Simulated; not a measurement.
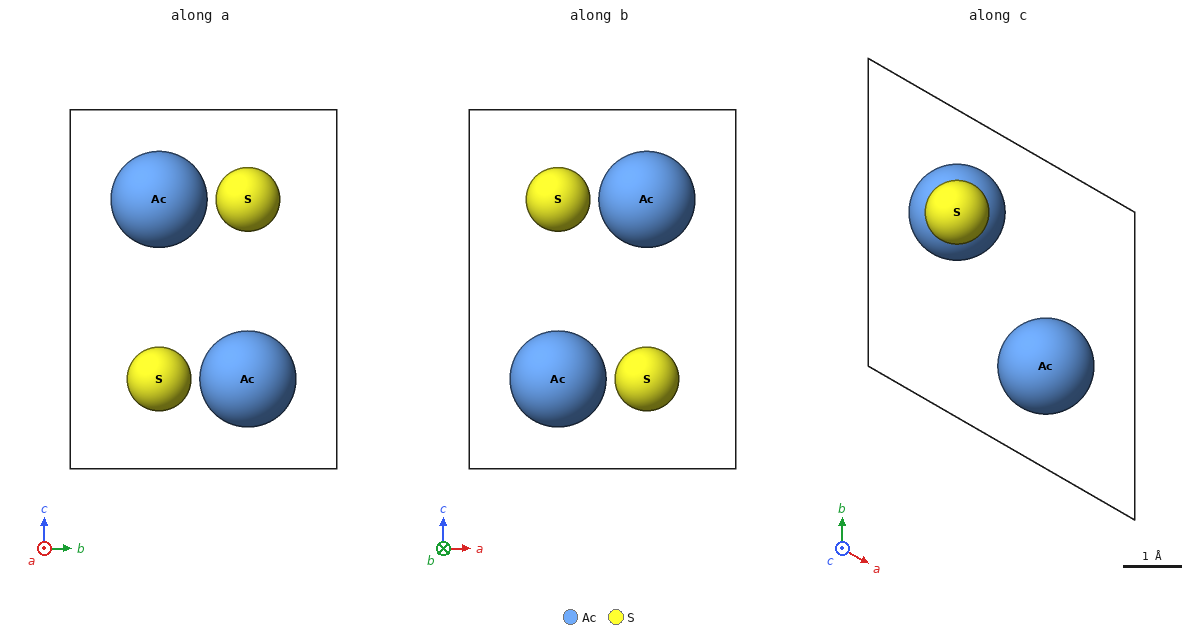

Structure drawing (spheres-only), viewed along the a axis, along the b axis and along the c axis. Thin lines show the conventional unit cell, with boundary atoms drawn in all their periodic places.

Lattice parameters: a = 5.3423 Å, b = 5.3423 Å, c = 6.2349 Å, α = 90.000°, β = 90.000°, γ = 120.000°.

Q: From the views, write a CIF in P1 with every atom of the cell.

A:
```cif
data_structure
_symmetry_space_group_name_H-M 'P 1'
_symmetry_Int_Tables_number 1
_cell_length_a 5.3423
_cell_length_b 5.3423
_cell_length_c 6.2349
_cell_angle_alpha 90.000
_cell_angle_beta 90.000
_cell_angle_gamma 120.000
_cell_volume 154.10
loop_
_atom_site_label
_atom_site_type_symbol
_atom_site_fract_x
_atom_site_fract_y
_atom_site_fract_z
_atom_site_occupancy
Ac1 Ac 0.6667 0.3333 0.7500 1
Ac2 Ac 0.3333 0.6667 0.2500 1
S1 S 0.6667 0.3333 0.2500 1
S2 S 0.3333 0.6667 0.7500 1
```

Source of the structure: a structure type filled with these elements by a generator (whether the compound takes this form wasn't checked). It was relaxed with DFT PBE, scalar-relativistic, plane waves, PAW under a constraint or pressure on the cell, so some stress remains.

At this level of theory the cell isn't at rest (stretched, at -4 GPa), so its distances can differ from those at equilibrium, the more so the softer the solid.

Run time: the PBE fixed-volume relaxation behind this (4 atoms in its input) took 6.4 min on 2 threads (processor not recorded). The program was a development build.
